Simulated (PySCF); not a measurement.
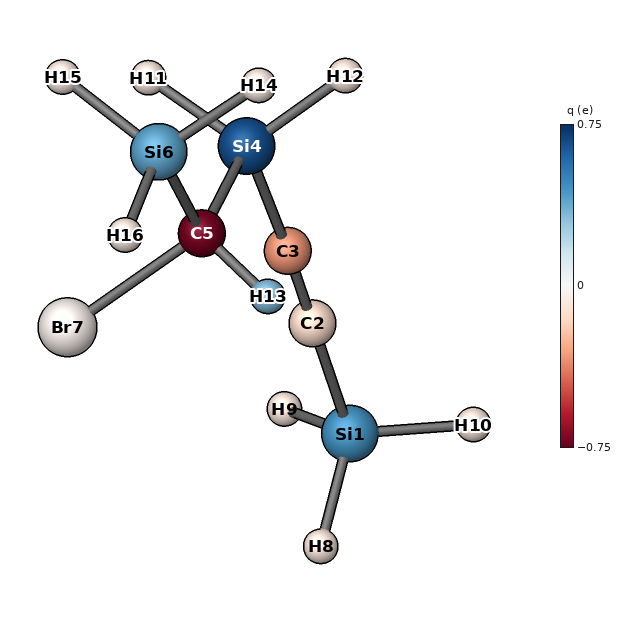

Atoms are coloured by their ESP-fitted charges. The geometry was computed by an optimisation with GFN2-xTB. No frequency run is at hand to confirm it as a minimum. Properties computed with PBE0/pcSseg-1, gas phase (PySCF 2.14.0).

Q: Which atom carries the highest charge (most positive or least negative)?

A: Si4 (0.65 e).

Q: And the lowest?

A: C5 (−0.72 e).

Give the ESP-fitted charges atom by atom.

| atom | value (e) |
| --- | --- |
| Si1 | 0.44 |
| C2 | −0.13 |
| C3 | −0.33 |
| Si4 | 0.65 |
| C5 | −0.72 |
| Si6 | 0.39 |
| Br7 | −0.03 |
| H8 | −0.08 |
| H9 | −0.08 |
| H10 | −0.08 |
| H11 | −0.08 |
| H12 | −0.09 |
| H13 | 0.32 |
| H14 | −0.07 |
| H15 | −0.06 |
| H16 | −0.07 |

The geometry is semi-empirical. Around Br, Si such bond lengths and angles can be off by a tenth of an ångström or more and by several degrees, and values that hang on the shape move with them.

Cost: the PBE0/pcSseg-1 NMR shielding run behind this (16 atoms in its input) took 41 s on one thread of Arm Neoverse V1, with a peak memory of 0.98 GiB. The host was shared with other jobs, which can slow a run.
